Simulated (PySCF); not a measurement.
# C4H6F2O2: what the fields show

```yaml
atoms:
  - { symbol: F, position_ang: [-2.0342, 0.2217, 1.2653] }
  - { symbol: C, position_ang: [-1.1217, 0.3592, 0.2549] }
  - { symbol: C, position_ang: [-0.7530, -0.9971, -0.3529] }
  - { symbol: O, position_ang: [0.2358, -0.7875, -1.3401] }
  - { symbol: C, position_ang: [1.3750, -0.1998, -0.8026] }
  - { symbol: O, position_ang: [1.1174, 1.0684, -0.2257] }
  - { symbol: C, position_ang: [0.1713, 1.0118, 0.7740] }
  - { symbol: F, position_ang: [0.6533, 0.2728, 1.8345] }
  - { symbol: H, position_ang: [-1.5628, 1.0167, -0.5042] }
  - { symbol: H, position_ang: [-1.6092, -1.4551, -0.8489] }
  - { symbol: H, position_ang: [-0.3831, -1.6621, 0.4408] }
  - { symbol: H, position_ang: [1.8324, -0.8581, -0.0427] }
  - { symbol: H, position_ang: [2.0691, -0.0202, -1.6244] }
  - { symbol: H, position_ang: [0.0088, 2.0290, 1.1499] }
```

Geometry: GFN2-xTB.

The calculation used PBE0/pcSseg-1, SCF density, gas phase, non-relativistic in PySCF.

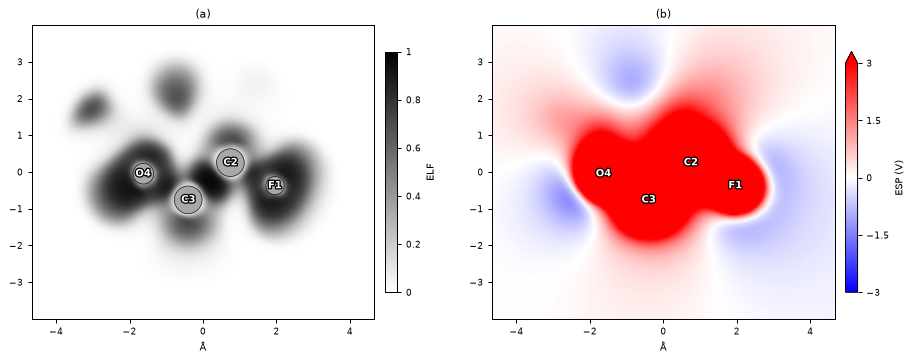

Figure 1. (a) ELF; (b) molecular electrostatic potential on the plane of atoms C2, C3 and O4. Grey discs cover the atomic cores in the ELF map.

### Read the bonding off the picture.

The plane passes through F, C and O nuclei.
C–F (1.37 Å): the ELF peaks at about 0.85 between the atoms, as expected for a polar covalent bond.
C–C (1.53 Å): the ELF peaks at about 0.95 between the atoms; localised, covalent bonding.
The ELF also peaks beside F1 and O4, away from the bonds: lone-pair regions.
In this plane, outside the dense part of the molecule, the potential is most negative (−1.3 V) near O4.

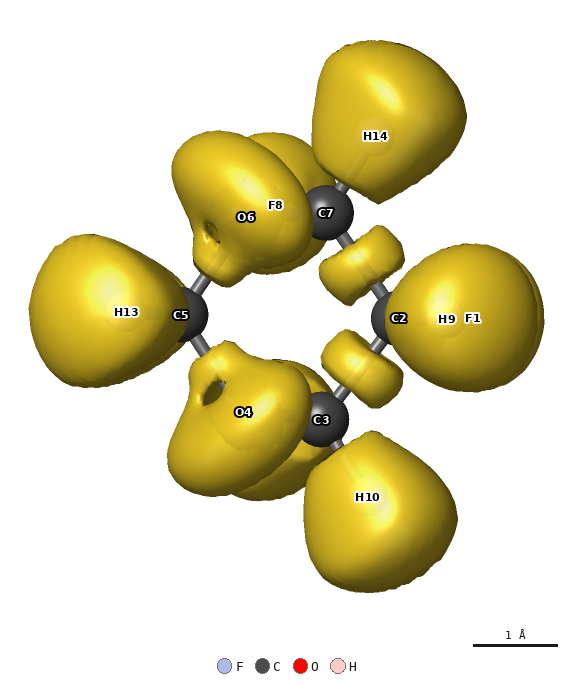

Figure 2. Isosurface of the ELF at 0.75 (yellow), seen at a tilt. Core shells and regions of very low density are left out.

### Identify the bonds, lone pairs and shells in this picture.

The ELF exceeds this value in two regions between bonded C–C atoms (shared pairs), six regions around hydrogen nuclei, two regions on F in which the atom's valence shell and bonds are merged and two regions on O in which the atom's valence shell and bonds are merged. Along the contacts the grid gives the following. C–O (1.38 Å): the ELF peaks at about 0.90 between the atoms; a shared but strongly polarised pair.

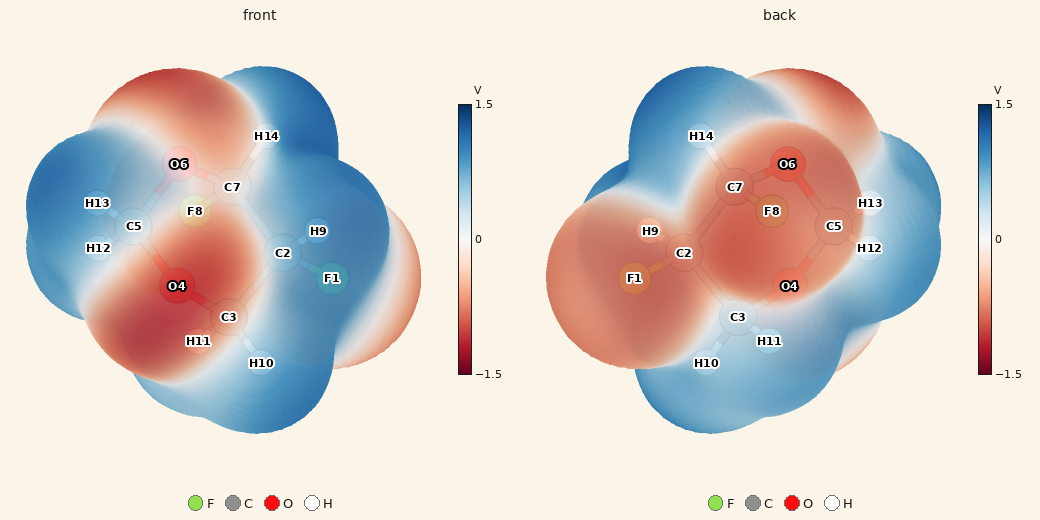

Figure 3. The molecular electrostatic potential painted on the density surface at 0.002 e/bohr³, seen from the front and from behind; red is negative and blue positive.

### Which sites attract a positive test charge, and which a negative one?

A positive charge is drawn to the negative regions and a negative charge to the positive ones. The most negative region (about −1.1 V) lies over O4, the most positive (about +1.2 V) over C2, C7 and H14. O4 is a likely acceptor of a hydrogen bond.

Timing: the PBE0/pcSseg-1 NMR shielding run behind this (14 atoms in its input) took 33 s (wall time) on one thread of Arm Neoverse V1, with a peak memory of 0.74 GiB. The host was shared with other jobs.
